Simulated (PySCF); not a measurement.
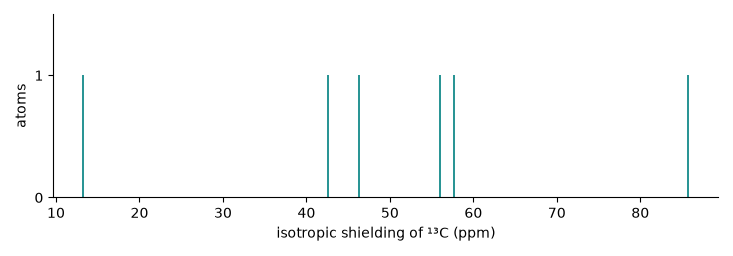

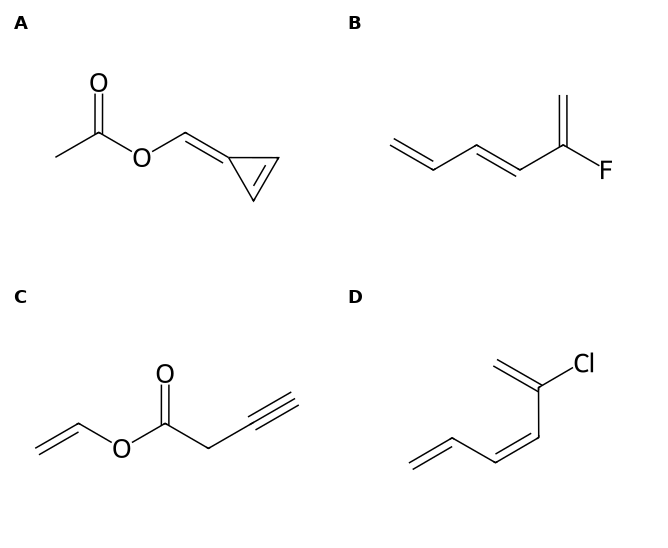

The sticks are computed shieldings of one of the molecules, for one fixed geometry (GFN2-xTB) with near-equal lines merged to their mean. Low shielding means a high chemical shift. Method: GIAO PBE0/pcSseg-1 NMR shielding, non-relativistic, gas phase (PySCF 2.14.0).

> Match the spectrum to a structure.

B, `C=C/C=C/C(=C)F`. Its 6 C atoms give lines at 13.3, 42.6, 46.3, 56.0, 57.7, 85.7 ppm.

Timing: 4 timed runs behind this (PBE0/pcSseg-1 NMR shielding; inputs of 14 atoms) took 29 to 35 s of wall time each, on one thread of Arm Neoverse N1. The hosts were shared with other jobs, which can slow a run.
